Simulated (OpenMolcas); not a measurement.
# Geometry relaxation of HO (part 1 of 4)

The run: geometry relaxation of HO, multiplicity 2. Method and program: HF/3-21G, UHF (OpenMolcas 26.06).

The geometry comes from this level: PBE0-D4/def2-TZVP.

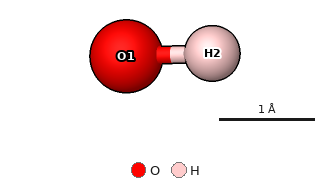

Fig. 1: The input geometry (ball-and-stick view, seen at a tilt; atoms are numbered from 1 in the order of the input).

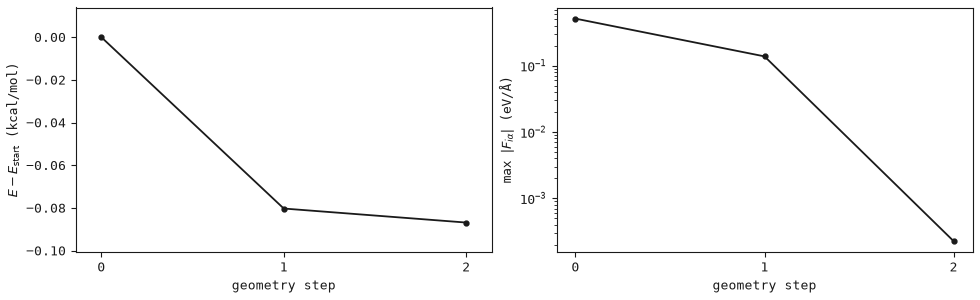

Fig. 2: Progress of the relaxation, step by step (steps are counted from 0). The largest moves after the best rigid fit, 0.006 Å, are those of O1 and H2. Largest moves by element: O 0.006 Å, H 0.006 Å. Among the contacts that change: O1–H2 0.973 → 0.986 Å. The energy falls by 0.09 kcal/mol in 2 geometry steps. The largest force component goes from 0.51 to 0.00023 eV/Å. (Atoms are counted from 1 in the order of the input.)

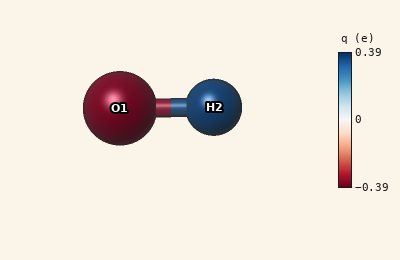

Fig. 3: Mulliken charges, as the colour of each atom (ball-and-stick view, seen at a tilt; atoms are numbered from 1 in the order of the input). By element: O −0.37 and H +0.37 e.

These pictures come from the run below.

### The input
```
* HO Hartree-Fock
>>> EXPORT MOLCAS_PRINT=2

&GATEWAY
  BasLib=$CurrDir
  Coord
  2
  angstrom
  O        0.415880      -0.133150       0.214550
  H       -0.415880       0.133150      -0.214550
  Basis=3-21G
  Group=NoSym
>>> EXPORT MOLCAS_MAXITER=50
>>> Do While

&SEWARD

&SCF
  UHF
  Spin=2
  PrOrbitals=0

&SLAPAF
>>> EndDo
>>> COPY $Project.Opt.xyz $CurrDir/final.xyz
>>> COPY $Project.slapaf.h5 $CurrDir/final.slapaf.h5

&MCKINLEY
```

Launched with:
```bash
export MOLCAS_MEM=1860
pymolcas mol.input > mol.log
```

### The program's output
```
--- Start Module: gateway ---

                                              &GATEWAY

                       available to each process: 1.9 GB of memory, 1 thread

 Basis Set     1 Label: O.3-21G
 Basis set is read from library:.
 basistype.tbl is not found

 Basis Set     2 Label: H.3-21G
 Basis set is read from library:.
 basistype.tbl is not found

++    Symmetry information:
      ---------------------

                    Character Table for C1

                             E
                    a        1  x, y, xy, Rz, z, xz, Ry, yz, Rx, I
--

++    Basis set information:
      ----------------------

      Basis set label: O.3-21G.........

      Electronic valence basis set:
      ------------------
      Associated Effective Charge   8.000000 au
      Associated Actual Charge      8.000000 au
      Nuclear Model: Point charge

      Shell  nPrim  nBasis  Cartesian Spherical Contaminant
         s       6       3        X
         p       3       2        X

      Basis set label: H.3-21G.........

      Electronic valence basis set:
      ------------------
      Associated Effective Charge   1.000000 au
      Associated Actual Charge      1.000000 au
      Nuclear Model: Point charge

      Shell  nPrim  nBasis  Cartesian Spherical Contaminant
         s       3       2        X
--

++    Molecular structure info:
      -------------------------

                    ************************************************
                    **** Cartesian Coordinates / bohr, angstrom ****
                    ************************************************

     Center  Label                x              y              z                     x              y              z
        1      O1               0.785899      -0.251617       0.405441              0.415880      -0.133150       0.214550
        2      H2              -0.785899       0.251617      -0.405441             -0.415880       0.133150      -0.214550
--

            Nuclear Potential Energy              4.35057424 au

--- Stop Module: gateway /rc=_RC_ALL_IS_WELL_ ---

>>> EXPORT MOLCAS_MAXITER = 50

--- Start Module: seward ---

                                              &SEWARD

                       available to each process: 1.9 GB of memory, 1 thread

               SEWARD will generate:
                  Multipole Moment integrals up to order  2
                  Kinetic Energy integrals
                  Nuclear Attraction integrals (point charge)
                  One-Electron Hamiltonian integrals
                  Velocity integrals
                  Orbital angular momentum around (  0.6927  -0.2218   0.3574 )
                  Velocity quadrupole around (  0.6927  -0.2218   0.3574 )
                  Two-Electron Repulsion integrals

                   Integrals are discarded if absolute value <: 1.00E-14
                   Integral cutoff threshold is set to       <: 1.00E-16

            Nuclear Potential Energy              4.35057424 au

      Basis set specifications :
      Symmetry species         a
      Basis functions           11

--- Stop Module: seward /rc=_RC_ALL_IS_WELL_ ---
--- Module seward spent 1 second ---

--- Start Module: scf ---

                                                &SCF

                       available to each process: 1.9 GB of memory, 1 thread

++    Input section:
      --------------

      Header of the integral files:

      Cartesian coordinates in angstrom:
      -----------------------------------------------------
      No.  Label        X            Y            Z
      -----------------------------------------------------
       1   O1         0.41588000  -0.13315000   0.21455000
       2   H2        -0.41588000   0.13315000  -0.21455000
      -----------------------------------------------------
      Nuclear repulsion energy =    4.35057424
--

++    Orbital specifications:
      -----------------------

      Symmetry species               1
                                     a
      Frozen orbitals                0
      Occupied orbitals alpha        5
      Occupied orbitals beta         4
      Secondary orbitals alpha       6
      Secondary orbitals beta        7
      Deleted orbitals               0
      Total number of orbitals      11
      Number of basis functions     11
--

      Molecular charge                           0.000

++    Optimization specifications:
      ----------------------------

      SCF Algorithm: Conventional USCF
      D(i)-D(i-1) density differences are used
      Number of density matrices in core                 5
      Maximum number of NDDO SCF iterations            400
      Maximum number of HF SCF iterations              400
      Threshold for SCF energy change             1.00E-09
      Threshold for density matrix                1.00E-04
      Threshold for Fock matrix                   1.50E-04
      Threshold for linear dependence             1.00E-09
      Threshold at which DIIS is turned on        1.50E-01
      Maximum depth in the DIIS procedure                5
      Maximum depth in the BFGS Hessian update          30
      Threshold at which QNR/C2DIIS is turned on  7.50E-02
      Threshold for Norm(delta) (QNR/C2DIIS)      1.00E-03
      All orbitals punched on: UHFORB
--

      Input vectors read from INPORB
      Orbital file label: *Guess orbitals

++ Convergence information
                               UHF SCF        iterations: Energy and convergence statistics

Iter     Tot. SCF        One-elec.       Two-elec.     Energy      Max Dij or  Max Fij      DNorm      TNorm      AccCon     Time
         Energy          Energy          Energy        Change      Delta Norm                                                in Sec.
   1   -74.915780201  -112.327145299    33.060790859   0.00E+00    1.47E-01*   1.41E-01*    3.60E+00   2.56E+01   None         0.
   2   -74.968189359  -112.141709035    32.822945437  -5.24E-02*   3.88E-02*   3.15E-02*    6.21E-01   2.55E+01   EDIIS        0.
   3   -74.969873602  -112.277611142    32.957163302  -1.68E-03*   1.03E-02*   7.76E-03*    9.25E-02   2.56E+01   c2DIIS       0.
   4   -74.970029050  -112.232762001    32.912158712  -1.55E-04*   8.57E-03*   2.91E-03*    2.43E-02   2.56E+01   QNRc2DIIS    0.
   5   -74.970064061  -112.255995440    32.935357141  -3.50E-05*   1.02E-02*   1.65E-03*    1.11E-02   2.56E+01   QNRc2DIIS    0.
   6   -74.970085072  -112.255305209    32.934645899  -2.10E-05*   6.38E-03*   8.09E-04*    1.36E-02   2.56E+01   QNRc2DIIS    0.
   7   -74.970089752  -112.249547913    32.928883922  -4.68E-06*   7.76E-04    1.90E-04*    8.75E-03   2.56E+01   QNRc2DIIS    0.
   8   -74.970089892  -112.249346905    32.928682775  -1.40E-07*   1.14E-04    3.29E-05     1.20E-03   2.56E+01   QNRc2DIIS    0.
   9   -74.970089895  -112.249360548    32.928696414  -3.43E-09*   3.74E-06    1.88E-06     1.66E-04   2.56E+01   QNRc2DIIS    0.
  10   -74.970089895  -112.249360347    32.928696213  -6.84E-12    1.60E-06    6.09E-07     6.01E-06   2.56E+01   QNRc2DIIS    0.

       Convergence after  10 Iterations
--

 *****************************************************************************************************************************
 *                                             SCF/KS-DFT Program, Final results                                             *
 *                                                       Final Results                                                       *
 *****************************************************************************************************************************

::    Total SCF energy                                -74.9700898954
      One-electron energy                            -112.2493603468
      Two-electron energy                              32.9286962127
      Nuclear repulsion energy                          4.3505742387
      Kinetic energy (interpolated)                    74.8136383324
      Virial theorem                                    1.0020912171
      Total spin, S(S+1)                                0.7531502890
      Total spin, S                                     0.5015739059
      Max non-diagonal density matrix element           0.0000008602
      Max non-diagonal Fock matrix element              0.0000003160

      No orbitals printed
      No orbitals printed

++    Molecular charges:
      ------------------

      Mulliken charges per centre
      ---------------------------

                            O1                      H2
                     alpha        beta       alpha        beta
      Total        4.7185      3.6544      0.2815      0.3456
      Total              8.3729                  0.6271

      Charge           -0.3729                  0.3729

      Total electronic charge=    9.000000

      Total            charge=   -0.000000
--

++    Molecular orbitals:
      -------------------

      Title: Natural orbitals

      Molecular orbitals for symmetry species 1: a

          Orbital            1         2         3         4         5         6         7         8         9        10
          Energy          -20.4204   -0.5065   -0.9299   -1.0291   -0.2067    0.5404    2.0338    1.7546    2.4626    1.1840
          Occ. No.          2.0000    1.9999    1.9999    1.9988    1.0000    0.0012    0.0001    0.0001    0.0000    0.0000

        1 O1     1s         0.9949   -0.0000    0.1581    0.1212   -0.0000    0.0964   -0.0850    0.0000   -0.0619   -0.0207
        2 O1     1s         0.0802    0.0000   -0.2106   -0.1390    0.0000   -0.1895    0.9573   -0.0000    1.2252   -0.1416
        3 O1     1s        -0.0783    0.0000   -0.7552   -0.3393    0.0000   -0.5085   -0.9289    0.0000   -1.4011    0.6606
        4 O1     2px       -0.0124    0.1256   -0.2415    0.2773   -0.2569    0.3950    0.5478   -0.2397   -0.4104    0.5050
        5 O1     2px       -0.0048    0.1451   -0.2454    0.2819   -0.2778    0.4480   -0.5948    0.2284    0.8351   -0.6076
        6 O1     2py        0.0040    0.5148    0.0773   -0.0888   -0.0101   -0.1265   -0.1754   -0.9828    0.1314   -0.1617
        7 O1     2py        0.0015    0.5951    0.0786   -0.0903   -0.0109   -0.1434    0.1904    0.9364   -0.2674    0.1945
        8 O1     2pz       -0.0064    0.0761   -0.1246    0.1430    0.4917    0.2038    0.2826   -0.1453   -0.2117    0.2605
        9 O1     2pz       -0.0025    0.0880   -0.1266    0.1454    0.5318    0.2311   -0.3069    0.1385    0.4308   -0.3134
       10 H2     1s         0.0050   -0.0000    0.1182   -0.2757   -0.0000    0.6752   -0.5591   -0.0000    0.8250    0.7461
       11 H2     1s         0.0147   -0.0000    0.1374   -0.1437    0.0000    0.6909    0.5599   -0.0000    0.1288   -1.4402

          Orbital           11
          Energy            1.7612
          Occ. No.          0.0000

        1 O1     1s        -0.0000
        2 O1     1s        -0.0000
        3 O1     1s         0.0000
        4 O1     2px        0.4684
        5 O1     2px       -0.4562
        6 O1     2py        0.0184
        7 O1     2py       -0.0179
        8 O1     2pz       -0.8965
        9 O1     2pz        0.8733
       10 H2     1s         0.0000
       11 H2     1s        -0.0000
--

++    Molecular properties:
      ---------------------

      Charge (e):
                      =   -0.0000
      Dipole Moment (debye):
      Origin of the operator (angstrom)=    0.3666   -0.1174    0.1891
                   X= -1.6980E+00               Y=  5.4365E-01               Z= -8.7601E-01           Total=  1.9865E+00
      Quadrupole Moment (debye*angstrom):
      Origin of the operator (angstrom)=    0.3666   -0.1174    0.1891
                  XX= -4.4527E+00              XY= -4.4876E-01              XZ=  3.1062E-01              YY= -5.9577E+00
                  YZ= -2.5273E-01              ZZ= -4.9077E+00
      In traceless form (debye*angstrom)
                  XX=  9.8000E-01              XY= -6.7314E-01              XZ=  4.6593E-01              YY= -1.2775E+00
                  YZ= -3.7910E-01              ZZ=  2.9747E-01
--

--- Stop Module: scf /rc=_RC_ALL_IS_WELL_ ---

--- Start Module: slapaf ---

                                              &SLAPAF

                       available to each process: 1.9 GB of memory, 1 thread

--- Stop Module: slapaf /rc=_RC_INVOKED_OTHER_MODULE_ ---

--- Start Module: alaska ---

                                              &ALASKA

                       available to each process: 1.9 GB of memory, 1 thread

                     Threshold for contributions to the gradient: 1.000E-07

                    ********************************************
                    * Symmetry Adapted Cartesian Displacements *
                    ********************************************

           Irreducible representation : a
           Basis function(s) of irrep: x, y, xy, Rz, z, xz, Ry, yz, Rx, I

 Basis Label        Type   Center Phase
   1   O1           x         1     1
   2   O1           y         1     1
   3   O1           z         1     1
   4   H2           x         2     1
   5   H2           y         2     1
   6   H2           z         2     1

                     No automatic utilization of translational and rotational invariance of the energy is employed.

 Conventional ERI gradients!

 **************************************************
 *              Molecular gradients               *
 **************************************************

  Irreducible representation: a
 ------------------------------------------------------------------------------------------
                              X                       Y                       Z
 ------------------------------------------------------------------------------------------
  O1               -1.00064711515928E-02    3.20371653802776E-03   -5.16227850720097E-03
  H2                1.00064711515928E-02   -3.20371653802820E-03    5.16227850720097E-03
 ------------------------------------------------------------------------------------------

--- Stop Module: alaska /rc=_RC_ALL_IS_WELL_ ---

--- Start Module: slapaf ---

                                              &SLAPAF

                       available to each process: 1.9 GB of memory, 1 thread

++       Slapaf input parameters:
         ------------------------

 Maximum number of iterations:                50
 Convergence test a la Schlegel.
 Convergence criterion on gradient/para.<=: 3.0E-04
 Convergence criterion on step/parameter<=: 3.0E-04
 Convergence criterion on energy change <=: 0.0E+00
 Parameters for step-restricted optimization
 Maximum step length (initial seed):       3.00E-01

 -RFO activated with parameters:
   Maximum number of data points used in RFO:      5
 Line search is performed

 -Optimization for minimum.
  Optimization method: RS-RFO.
```

The OpenMolcas run behind this (2 atoms in its input) took 13 s of wall time on one thread of Intel Xeon Platinum 8259CL (Skylake/Cascade Lake). The host was shared with other jobs, which can slow a run.
